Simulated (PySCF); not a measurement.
```yaml
atoms:
  - { symbol: Cm, position_ang: [0.0000, 0.0000, -0.1118] }
  - { symbol: O, position_ang: [0.0000, 0.0000, 1.7272] }
```

Computed with PySCF, PBE0/ANO-RCC-VDZP, spin-free X2C-1e, Gaussian nucleus, at a bond length of 1.839 Å.

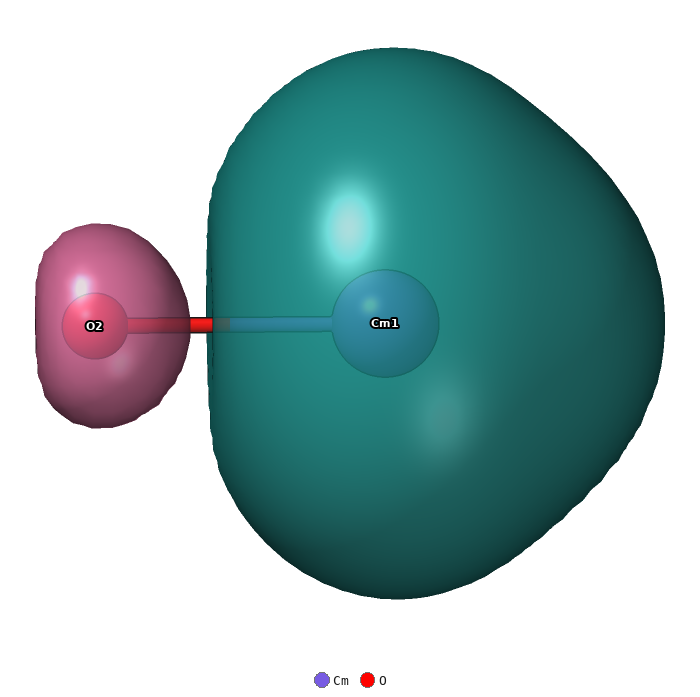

CmO (multiplicity 9). Isosurfaces of the spin density at +0.03 (teal) and −0.03 e/Å³ (pink), seen from one side.

Where is the unpaired spin?

The unpaired spin (8 electrons) lies mostly on Cm1 (about 8.0), in electrons by Hirshfeld's partition.
